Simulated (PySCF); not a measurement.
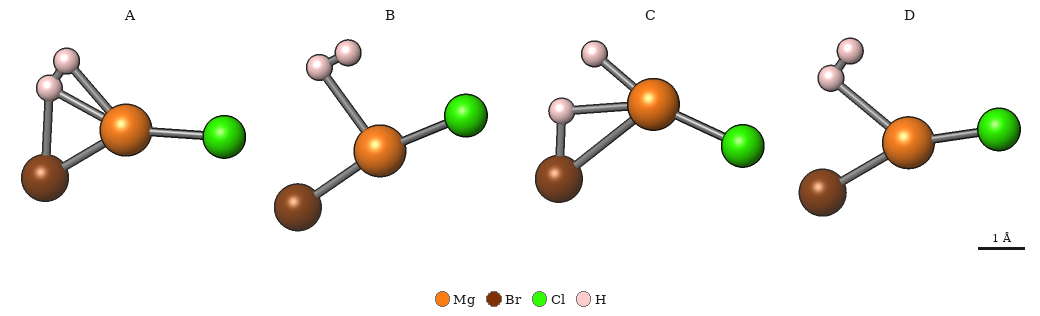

4 geometries from one relaxation of MgH₂BrCl (started from a transition state, displaced along its imaginary mode), in shuffled order. The picture is a ball-and-stick view, seen at a tilt.

The calculation used PySCF, RKS PBE0-D4/def2-TZVP, density fitting. 

Order the frames from highest to lowest energy.

C, A, D, B. They are steps 0, 3, 8, 21, at +39.8 kcal/mol, +20.3 kcal/mol, +3.09 kcal/mol relative to the last. The largest move after the best rigid fit is that of the Mg atom, 1.11 Å. Largest moves by element: Mg 1.11 Å, H 1.08 Å, Cl 0.77 Å, Br 0.63 Å. Some distances before and after: Br–H 1.515 → 3.180 Å, H–H 1.529 → 0.756 Å, H–Mg 1.740 → 2.277 Å, Br–Mg 2.839 → 2.329 Å. New bonds form, among them: H–H (1.53 → 0.76 Å). Bonds break, among them: Br–H (1.52 → 3.18 Å), H–Mg (1.74 → 2.28 Å). Among the angles between lasting bonds that change: Br–Mg–Cl 118.7° → 168.5°. After 21 geometry steps the energy has fallen by 39.8 kcal/mol.

The PBE0-D4/def2-TZVP run behind this (5 atoms in its input) took 97 s of wall time on 4 threads of virtual AMD Turin. The host was shared with other jobs, which can slow a run.
